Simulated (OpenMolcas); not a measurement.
## C₂HF₅: single-point calculation (part 1 of 2)

- system: C₂HF₅
- method: CASPT2/ANO-RCC-VDZP, DKH2 (OpenMolcas 26.06)

The geometry comes from this level: PBE0-D4/def2-TZVP.

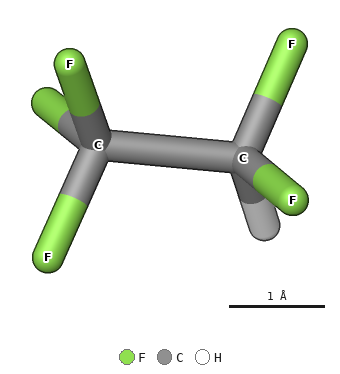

**Figure 1.** The structure as given in the input (stick view, seen at a tilt). Bond lengths as drawn: C–C 1.53 Å, C–F 1.32 to 1.34 Å and C–H 1.09 Å.

Input file
```
&GATEWAY
  COORD
  geom.xyz
  BASIS
  ANO-RCC-VDZP
  GROUP
  NoSym
  RICD

&SEWARD

&RASSCF
  FILEORB
  $CurrDir/step2.RasOrb
  SPIN
  1
  NACTEL
  2 0 0
  INACTIVE
  28
  RAS2
  2
  ORBLISTING
  Nothing
  ORBAPPEAR
  Compact

&CASPT2
  SHIFT
  0.2
  PROPERTIES
```

File geom.xyz
```
8

F      1.108900    -0.553860     1.234420
C      0.191970    -0.710550     0.267130
F     -0.910270    -1.264250     0.795780
C     -0.167930     0.666540    -0.306450
F      0.918210     1.227580    -0.833280
F     -0.654150     1.470010     0.628030
F     -1.077870     0.524920    -1.267700
H      0.591130    -1.360390    -0.517920
```

Machine: 1 thread of AMD EPYC (Zen 3), 128 GiB of memory available, shared host.

Launch command:
```bash
export MOLCAS_MEM=1860
pymolcas step3.input > step3.log
```

The program's output
```
--- Start Module: gateway ---

                                              &GATEWAY

                       available to each process: 1.9 GB of memory, 1 thread

++    Symmetry information:
      ---------------------

                    Character Table for C1

                             E
                    a        1  x, y, xy, Rz, z, xz, Ry, yz, Rx, I
--

++    Basis set information:
      ----------------------

      Basis set label: F.ANO-RCC...3S2P1D.

      Electronic valence basis set:
      ------------------
      Associated Effective Charge   9.000000 au
      Associated Actual Charge      9.000000 au
      Nuclear Model: Point charge

      Shell  nPrim  nBasis  Cartesian Spherical Contaminant
         s      14       3        X
         p       9       2        X
         d       4       1                 X

      Basis set label: C.ANO-RCC...3S2P1D.

      Electronic valence basis set:
      ------------------
      Associated Effective Charge   6.000000 au
      Associated Actual Charge      6.000000 au
      Nuclear Model: Point charge

      Shell  nPrim  nBasis  Cartesian Spherical Contaminant
         s      14       3        X
         p       9       2        X
         d       4       1                 X

      Basis set label: F.ANO-RCC...3S2P1D.

      Electronic valence basis set:
      ------------------
      Associated Effective Charge   9.000000 au
      Associated Actual Charge      9.000000 au
      Nuclear Model: Point charge

      Shell  nPrim  nBasis  Cartesian Spherical Contaminant
         s      14       3        X
         p       9       2        X
         d       4       1                 X

      Basis set label: C.ANO-RCC...3S2P1D.

      Electronic valence basis set:
      ------------------
      Associated Effective Charge   6.000000 au
      Associated Actual Charge      6.000000 au
      Nuclear Model: Point charge

      Shell  nPrim  nBasis  Cartesian Spherical Contaminant
         s      14       3        X
         p       9       2        X
         d       4       1                 X

      Basis set label: F.ANO-RCC...3S2P1D.

      Electronic valence basis set:
      ------------------
      Associated Effective Charge   9.000000 au
      Associated Actual Charge      9.000000 au
      Nuclear Model: Point charge

      Shell  nPrim  nBasis  Cartesian Spherical Contaminant
         s      14       3        X
         p       9       2        X
         d       4       1                 X

      Basis set label: H.ANO-RCC...2S1P.

      Electronic valence basis set:
      ------------------
      Associated Effective Charge   1.000000 au
      Associated Actual Charge      1.000000 au
      Nuclear Model: Point charge

      Shell  nPrim  nBasis  Cartesian Spherical Contaminant
         s       8       2        X
         p       4       1        X
--

++    Molecular structure info:
      -------------------------

                    ************************************************
                    **** Cartesian Coordinates / bohr, angstrom ****
                    ************************************************

     Center  Label                x              y              z                     x              y              z
        1      F1               2.095517      -1.046644       2.332716              1.108900      -0.553860       1.234420
        2      C2               0.362771      -1.342745       0.504803              0.191970      -0.710550       0.267130
        3      F3              -1.720161      -2.389086       1.503806             -0.910270      -1.264250       0.795780
        4      C4              -0.317342       1.259578      -0.579107             -0.167930       0.666540      -0.306450
        5      F5               1.735165       2.319790      -1.574671              0.918210       1.227580      -0.833280
        6      F6              -1.236164       2.777916       1.186805             -0.654150       1.470010       0.628030
        7      F7              -2.036879       0.991955      -2.395606             -1.077870       0.524920      -1.267700
        8      H8               1.117074      -2.570765      -0.978727              0.591130      -1.360390      -0.517920

                    ***************************************
                    *    InterNuclear Distances / bohr    *
                    ***************************************

               1 F1            2 C2            3 F3            4 C4            5 F5            6 F6
    1 F1       0.000000
    2 C2       2.536011        0.000000
    3 F3       4.129000        2.536029        0.000000
    4 C4       4.429363        2.899913        4.429354        0.000000
    5 F5       5.170145        4.429655        6.602259        2.515548        0.000000
    6 F6       5.200046        4.472311        5.199294        2.503603        4.082209        0.000000
    7 F7       6.602243        4.429618        5.170799        2.515572        4.082328        4.082213
    8 H8       3.774381        2.068300        3.774371        4.109595        4.965351        6.231825

               7 F7            8 H8
    7 F7       0.000000
    8 H8       4.964669        0.000000

                    *******************************************
                    *    InterNuclear Distances / angstrom    *
                    *******************************************

               1 F1            2 C2            3 F3            4 C4            5 F5            6 F6
    1 F1       0.000000
    2 C2       1.341999        0.000000
    3 F3       2.184973        1.342009        0.000000
    4 C4       2.343918        1.534568        2.343913        0.000000
    5 F5       2.735923        2.344072        3.493765        1.331171        0.000000
    6 F6       2.751746        2.366645        2.751348        1.324850        2.160212        0.000000
    7 F7       3.493756        2.344053        2.736269        1.331183        2.160275        2.160214
    8 H8       1.997316        1.094497        1.997311        2.174704        2.627551        3.297740

               7 F7            8 H8
    7 F7       0.000000
    8 H8       2.627190        0.000000

                    **************************************
                    *    Valence Bond Angles / degree    *
                    **************************************
                          Atom centers                 Phi
                      1 F1       2 C2       3 F3       108.99
                      1 F1       2 C2       4 C4       108.96
                      1 F1       2 C2       8 H8       109.70
                      3 F3       2 C2       4 C4       108.96
                      3 F3       2 C2       8 H8       109.70
                      4 C4       2 C2       8 H8       110.50
                      2 C2       4 C4       5 F5       109.56
                      2 C2       4 C4       6 F6       111.51
                      2 C2       4 C4       7 F7       109.56
                      5 F5       4 C4       6 F6       108.84
                      5 F5       4 C4       7 F7       108.47
                      6 F6       4 C4       7 F7       108.84

           ***************************************************************
           *              Valence Dihedral Angles / degree               *
           ***************************************************************
                    Atom centers                       Phi1     Phi2     Theta
           1 F1       2 C2       4 C4       5 F5        108.96   109.56    61.14
           1 F1       2 C2       4 C4       6 F6        108.96   111.51   -59.42
           1 F1       2 C2       4 C4       7 F7        108.96   109.56  -179.98
           3 F3       2 C2       4 C4       5 F5        108.96   109.56   179.94
           3 F3       2 C2       4 C4       6 F6        108.96   111.51    59.38
           3 F3       2 C2       4 C4       7 F7        108.96   109.56   -61.18
           5 F5       4 C4       2 C2       8 H8        109.56   110.50   -59.46
           6 F6       4 C4       2 C2       8 H8        111.51   110.50   179.98
           7 F7       4 C4       2 C2       8 H8        109.56   110.50    59.42
--

            Nuclear Potential Energy            360.70808042 au

--- Stop Module: gateway /rc=_RC_ALL_IS_WELL_ ---
--- Module gateway spent 1 second ---

--- Start Module: seward ---

                                              &SEWARD

                       available to each process: 1.9 GB of memory, 1 thread

               SEWARD will generate:
                  Multipole Moment integrals up to order  2
                  Kinetic Energy integrals
                  Nuclear Attraction integrals (point charge)
                  One-Electron Hamiltonian integrals
                  Velocity integrals
                  Relativistic Douglas-Kroll-Hess integrals:
                    - Parametrization         : EXP
                    - DKH order of Hamiltonian: 2
                    - DKH order of Properties : 0
                         - multipole moment operators
                         - electric potential operators
                         - contact operators
                  Orbital angular momentum around ( -0.1701   0.3903   0.1511 )
                  Velocity quadrupole around ( -0.1701   0.3903   0.1511 )
                  Atomic mean-field integrals
                  RI decomposed two-electron repulsion integrals stored Cholesky style
                   - acCD auxiliary basis
                   - CD Threshold:   1.00E-04

                   Integrals are discarded if absolute value <: 1.00E-14
                   Integral cutoff threshold is set to       <: 1.00E-16

            Nuclear Potential Energy            360.70808042 au

      Basis set specifications :
      Symmetry species         a
      Basis functions          103

--- Stop Module: seward /rc=_RC_ALL_IS_WELL_ ---
--- Module seward spent 4 seconds ---

--- Start Module: rasscf ---

                                              &RASSCF

                       available to each process: 1.9 GB of memory, 1 thread

      Header of the ONEINT file:
      --------------------------

      OrdInt status: non-squared

      Cartesian coordinates in angstrom:
      -----------------------------------------------------
      No.  Label        X            Y            Z
      -----------------------------------------------------
       1   F1         1.10890000  -0.55386000   1.23442000
       2   C2         0.19197000  -0.71055000   0.26713000
       3   F3        -0.91027000  -1.26425000   0.79578000
       4   C4        -0.16793000   0.66654000  -0.30645000
       5   F5         0.91821000   1.22758000  -0.83328000
       6   F6        -0.65415000   1.47001000   0.62803000
       7   F7        -1.07787000   0.52492000  -1.26770000
       8   H8         0.59113000  -1.36039000  -0.51792000
      -----------------------------------------------------
      Nuclear repulsion energy =  360.70808042

++    Wave function specifications:
      -----------------------------

      Number of closed shell electrons          56
      Number of electrons in active shells       2
      Max number of holes in RAS1 space          0
      Max nr of electrons in RAS3 space          0
      Number of inactive orbitals               28
      Number of active orbitals                  2
      Number of secondary orbitals              73
      Spin quantum number                      0.0
      State symmetry                             1
--

++    Orbital specifications:
      -----------------------

      Symmetry species                           1
                                                 a
      Frozen orbitals                            0
      Inactive orbitals                         28
      Active orbitals                            2
      RAS1 orbitals                              0
      RAS2 orbitals                              2
      RAS3 orbitals                              0
      Secondary orbitals                        73
      Deleted orbitals                           0
      Number of basis functions                103
--

++    CI expansion specifications:
      ----------------------------

      Number of CSFs                             3
      Number of spin combinations                3
      Number of determinants                     4
      Number of root(s) required                 1
      Root chosen for geometry opt.              1
      CI root used                               1

      highest root included in the CI            1
      max. size of the explicit Hamiltonian      3
--

++    Optimization specifications:
      ----------------------------

      RASSCF algorithm: LK RI/DF
      Maximum number of macro iterations       200
      Maximum number of SX iterations          100
      Threshold for RASSCF energy            1.000E-08
      Threshold for max MO rotation          1.000E-01
      Threshold for max BLB element          1.000E-04
      Level shift parameter                  5.000E-01
      Make Quasi-Newton update
--

      The MO-coefficients are taken from the file:
      step2.RasOrb
      Title: RASSCF average (pseudo-natural) orbitals

      Total molecular charge    0.00

      ************************************************************************************************************************
      *                                            Wave function control section                                             *
      ************************************************************************************************************************
```

Time and hardware: the OpenMolcas run behind this (8 atoms in its input) took 13 s of wall time on one thread of AMD EPYC 7R43 (Zen 3). The machine was shared with other jobs.
